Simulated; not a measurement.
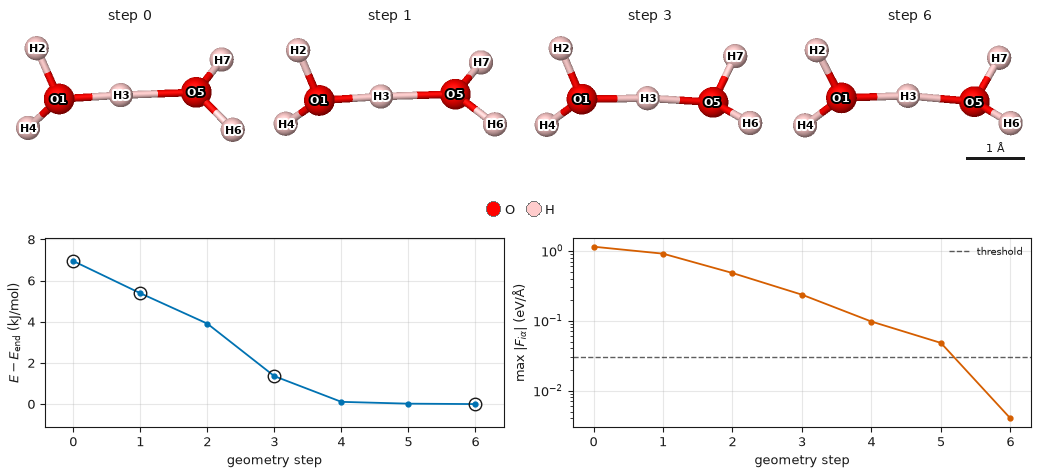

Frames of a relaxation of H₅O₂ (charge +1) (coarse preliminary run), marked on the history of the run. The picture is a ball-and-stick view, seen from a free direction.

Theory: RKS PBE-D4/def2-SVP.

The input:
```yaml
crystal:
  periodic: [false, false, false]
  atoms:
    - {symbol: O, position_ang: [-0.032400, 0.258300, -1.238800]}
    - {symbol: H, position_ang: [0.808700, 0.015300, -1.668400]}
    - {symbol: H, position_ang: [0.006900, 0.113600, -0.140200]}
    - {symbol: H, position_ang: [-0.780800, -0.204500, -1.655700]}
    - {symbol: O, position_ang: [0.032500, -0.028300, 1.199400]}
    - {symbol: H, position_ang: [-0.382200, 0.619100, 1.783100]}
    - {symbol: H, position_ang: [0.347200, -0.773600, 1.720700]}
basis:
  gaussian: {orbitals: def2-SVP}
total_charge: 1
hamiltonian: {xc: pbe, dispersion: d4}
relax: {f_tol: 0.03, max_steps: 250}
```

Launched with:
```bash
dft run in.yaml --threads 2 --pin off --events-out ev --progress --plain --max-ram 5222MiB
```

Describe the path.

Answer. O5 moves most after the best rigid fit: 0.22 Å. By element the largest moves are O 0.22 Å, H 0.20 Å. Near-neighbour distances that change, for instance: H3–O5 1.347 → 1.208 Å, O1–H3 1.109 → 1.208 Å, O5–H7 0.962 → 0.980 Å, O1–H4 0.974 → 0.981 Å. Among the angles between lasting bonds that change: H2–O1–H3 111.9° → 119.1°, H3–O1–H4 112.9° → 116.3°, H2–O1–H4 110.8° → 108.6°. The energy falls by 6.95 kJ/mol in 6 geometry steps. The largest force component goes from 1.1 to 0.004 eV/Å. From step 0 to 1: H6 moves most (0.16 Å), energy −1.57 kJ/mol. From step 1 to 3: H7 moves most (0.20 Å), energy −4.03 kJ/mol. From step 3 to 6: H2 moves most (0.09 Å), energy −1.36 kJ/mol.

Run time: the run behind this (7 atoms in its input) needed 7 s on 2 threads of AMD EPYC 7R43. The host was shared with other jobs. The program was a development build.
